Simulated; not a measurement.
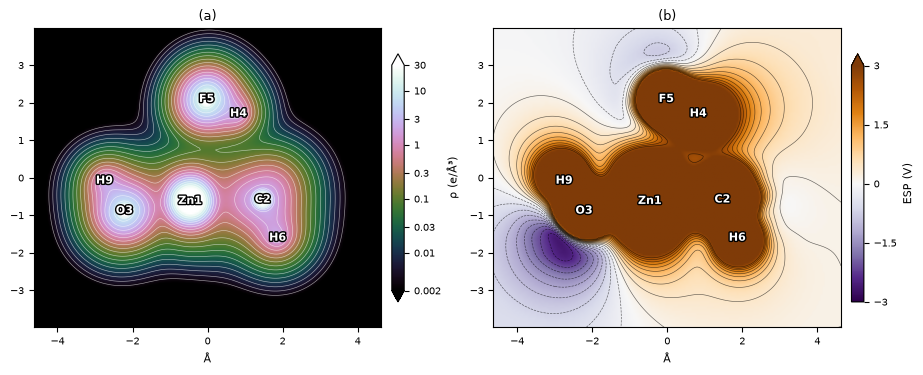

The picture shows: CH$_{4}$OZn···HF. (a) electron density; (b) electrostatic potential on the plane of atoms Zn1, O3 and H9.

The reactant side of a reaction path; geometry: PBE0-D4/def2-TZVP; a saddle point, not a minimum.

Level of theory: RKS PBE0-D4/def2-TZVPP.

```xyz
9

Zn    0.2229   -0.8498   -0.3648
C     0.5097    0.2510    1.1978
O     0.0889   -2.0176   -1.6995
H    -0.8813    1.5663   -0.2191
F    -1.2332    1.3831   -1.0559
H     1.1454   -0.2735    1.9145
H     1.0191    1.1882    0.9523
H    -0.4267    0.4802    1.7159
H    -0.4449   -1.7279   -2.4411
```

**Interpret the plot.**

Atoms in the plane: Zn, C, O, H and F. Zn1···F5 (2.75 Å): the density falls to about 0.09 e/Å³ on the way. Zn–O (1.78 Å): the density is about 0.93 e/Å³ at the midpoint. C–Zn (1.93 Å): ρ is about 0.79 e/Å³ halfway. F–H (0.93 Å): ρ is about 4.7 e/Å³ halfway. O–H (0.96 Å): ρ at the midpoint is about 3.8 e/Å³. Outside the dense part of the complex the potential is most negative (−2.6 V) near O3.

The PBE0-D4/def2-TZVPP run behind this (9 atoms in its input) took 1.8 s (wall time) on 8 threads of virtual AMD Turin. Command: `dft run in.yaml --threads 8 --pin off --events-out ev --progress --plain --max-ram 19148MiB`. The host was shared with other jobs. The program was a development build.
